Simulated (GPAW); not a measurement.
# Si chain with an S atom on top of one atom: current against bias, fitted and tested on a withheld row

System: Si chain with an S atom on top of one atom, 11 Si and 1 S in the cell. Cell as run: a = 9.000, b = 9.000, c = 24.200 Å, angles 90.0, 90.0, 90.0°, 12 atoms. From the study “Ballistic transport through a Si chain with an S atom on top of one atom, cheap and dear”.

Method: GPAW LCAO, PAW setups; Landauer transmission from Green's functions with principal layers (ASE), zero bias; GPAW LCAO, PAW setups; Landauer transmission from Green's functions with principal layers (ASE), zero bias (GPAW 26.7.0). Settings shared by all rows: DZP basis, PBE, grid spacing 0.2 Å, smearing width 0.1 eV, energies (-2, 2, 0.05) eV, broadening 0.0001 eV, 1×1×3 SCF mesh, 17 k-points along the leads, period 6.6 Å, temperature 500 K. The geometry was built from estimated bond lengths and not relaxed, so the numbers describe this model structure. The currents use the zero-bias T(E) throughout, which holds only while the bias is small against the distance to the nearest feature.

Current through one cell, from the zero-bias transmission. not self-consistent under bias; the bias window is split evenly.

The table, with one value held back:

```csv
bias (V),current (μA)
0.1,10.7
0.2,21.4
0.5,53.7
1,108.4
1.5,?
2,217.7
```

Q: Choose a law, fit it, and give the withheld current (bias = 1.5 V).

**Law.** With a transmission fixed at zero bias and a window split evenly, the current is odd in the bias: the first term is the conductance and the next ones follow the change of the transmission across the window. In symbols, I = c1 V + c3 V³ + c5 V⁵, with current in μA.

**Fit.** Least squares on 5 rows gives c1 = 106.975, c3 = 1.745 and c5 = -0.31905.

```csv
bias (V),computed,fit,computed − fit
0.1,10.7,10.70,0.00
0.2,21.4,21.41,-0.01
0.5,53.7,53.70,0.00
1,108.4,108.40,0.00
2,217.7,217.70,0.00
```

In this fit the linear term is a conductance of 1.38 G₀ (G₀ = 77.48 μS).

**Prediction.** At bias = 1.5 V the law predicts 163.93 μA. The computed value is 164.4 μA, 0.47 above the prediction (0.3 % of it). The row lies between fitted rows, so this is an interpolation.

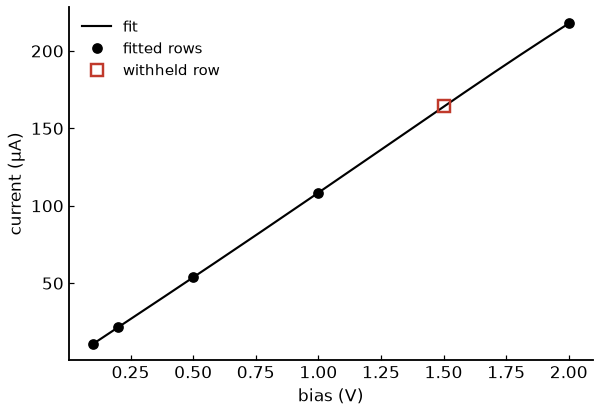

The rows, the fitted law and the withheld row.

The run (GPAW, transmission, PBE, LCAO, Si11S, 12 atoms, k-mesh 1×1×3, basis dzp, transverse mesh 1×1) took 27 s on 1 thread of Arm Neoverse V2, shared host.

[Logs are printed without paths, hosts, clocks, repeated set-up lines and the standing remarks that a program may print on its own settings, such as how far it seeks lower states.]

[Hosts, paths, dates, database ids (printed as entryN), source tags and the programs' standing remarks are cut or masked in the printed files.]
